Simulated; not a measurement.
CH$_{3}$BOSi

```xyz
7

B    -0.2656    0.3135    0.1040
O     0.6719    0.7103    1.1550
Si    1.5842   -0.4918    0.4961
C     0.3972   -0.8353   -0.6672
H     2.9199   -0.7987    1.0713
H    -1.3115    0.8755   -0.0038
H     0.1356   -1.4577   -1.5023
```

Geometry: PBE0-D4/def2-TZVP.

All numbers below come from RKS PBE0-D4/def2-TZVPP.

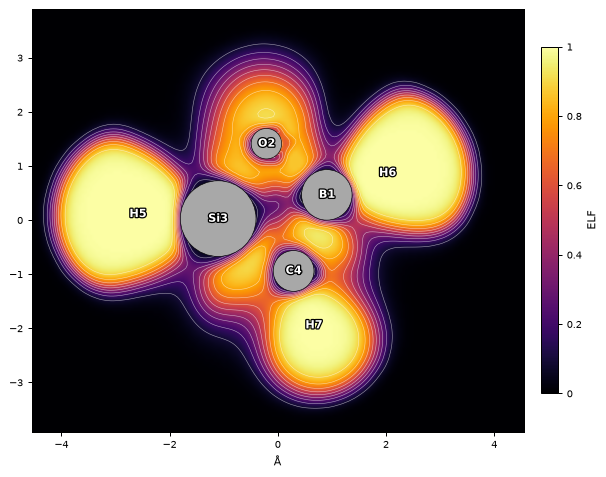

Figure 1. ELF on the molecular plane. Grey discs cover the atomic cores.

Question: What does the map show?

Answer: The plane passes through B, O, Si, C and H nuclei.
B–O (1.46 Å): the ELF peaks at about 0.85 between the atoms, as expected for a polar covalent bond.
C–B (1.53 Å): the ELF peaks at about 0.95 between the atoms, as expected for localised, covalent bonding.
Si–O (1.65 Å): the ELF peaks at about 0.85 between the atoms (a shared but strongly polarised pair).
C–Si (1.70 Å): the ELF peaks at about 0.85 between the atoms: localised, covalent bonding.
Si–B (2.06 Å): the ELF is about 0.25 at the midpoint.
The ELF also peaks beside O2, away from the bonds: lone-pair regions.

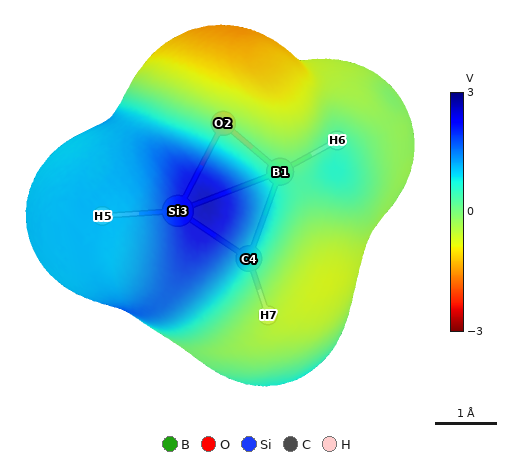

Figure 2. The electrostatic potential painted on the density surface at 0.002 e/bohr³, seen at a tilt; the colour scale runs from red (negative) to blue (positive).

Question: Where is the surface potential most negative and most positive?

Answer: The most negative region (about −1.5 V) lies over O2, the most positive (about +2.5 V) over Si3. O2 is a likely acceptor of a hydrogen bond.

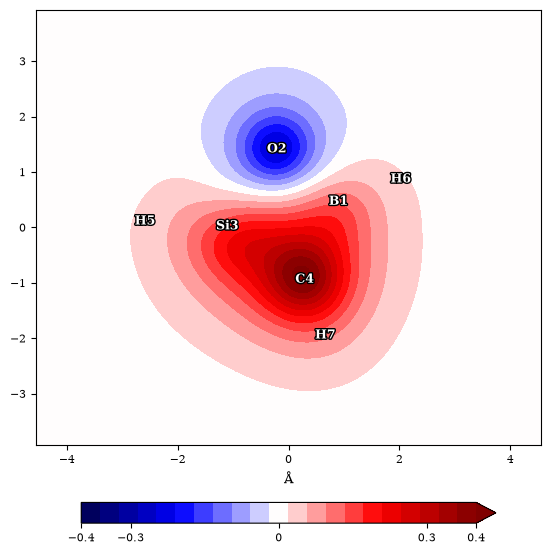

Figure 3. One frontier orbital on a plane 0.8 Å above the molecular plane (values in Å⁻³ᐟ²; the overall sign is arbitrary).

Question: Which orbital is it: HOMO or LUMO?

Answer: The HOMO, at −6.65 eV. It lies mainly on C4 (about 45 %), Si3 (about 20 %), O2 (about 20 %) and B1 (about 10 %); it changes sign across the molecular plane (π type); π-bonding across B1–Si3 and Si3–C4; π-antibonding (a node) across B1–O2 and O2–Si3.

Run time: the PBE0-D4/def2-TZVPP run behind this (7 atoms in its input) took 3.3 s (wall time) on 2 threads of Arm Neoverse V1. The command was `dft run in.yaml --threads 2 --pin off --events-out ev --progress --plain --max-ram 4352MiB`. The host was shared, and the program was a development build.
